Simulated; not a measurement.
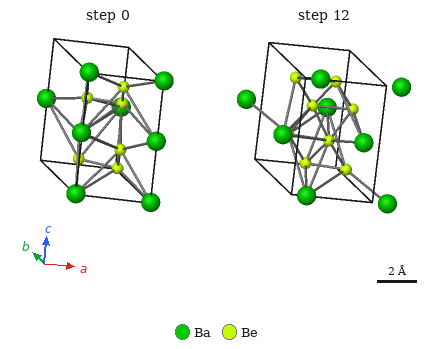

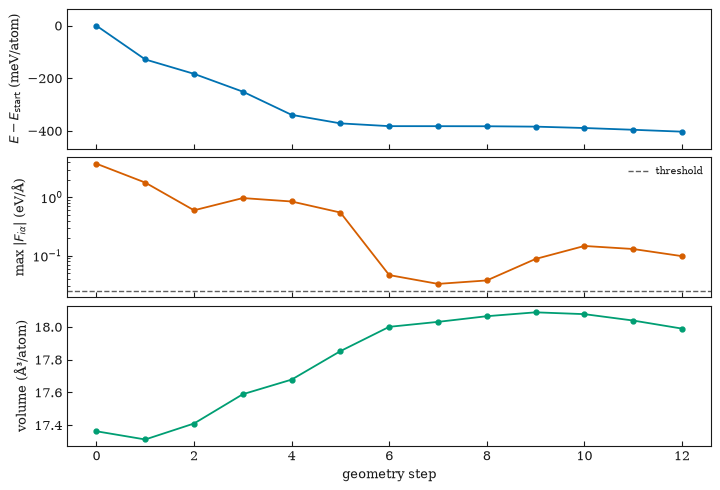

First and last geometry of a relaxation of crystalline BaBe4 (a generated structure, set up in P1) (coarse preliminary run), with the history of the run. The picture is a ball-and-stick view of the cell of the calculation, seen slightly off an axis.

These are results of an electronic-structure code, DFT PBE, scalar-relativistic, plane waves, PAW, not measurements. Settings: plane-wave cutoff 420 eV; k-point mesh 6 × 6 × 4; occupations gaussian; smearing width 0.2 eV; no spin polarisation; cell and atoms relaxed; force threshold 0.025 eV/Å; at most 60 steps.

### Did the run converge, and what did it change?

The run was cut off at its time limit before the relaxation converged, so the last structure is only a point on the way. Over 12 geometry steps the energy falls by 402 meV per atom. Largest force component: 3.8 eV/Å at the start, 0.098 eV/Å at the end. Pressure: 3.43 GPa at the start and 0.21 GPa at the end. A Be atom moves most relative to the cell: 0.82 Å roughly along [−2 2 1]. Largest moves by element: Be 0.82 Å, Ba 0.78 Å. Cell: a 3.947 → 4.257 Å (+7.9 %), b 6.295 → 6.281 Å (−0.2 %), c 7.772 → 7.456 Å (−4.1 %), α 108.1° → 107.5°, β 90.9° → 89.8°, γ 107.7° → 108.1°. Volume +3.6 %. Some distances before and after: Ba–Be 3.265 → 4.626 Å, Ba–Be 3.555 → 4.751 Å, Ba–Be 3.491 → 4.651 Å, Ba–Be 3.589 → 4.720 Å. Bond angles that change, for instance: Ba–Be–Be 155.5° → 113.1°, Be–Be–Be 100.1° → 59.8°, Ba–Be–Be 149.3° → 111.0°. The space group stays P1 (No. 1). Cost: 9.1 min on 1 thread of Intel(R) Xeon(R) Platinum 8175M CPU @ 2.50GHz (Skylake/Cascade Lake), on a shared host, peak memory 0.64 GiB.
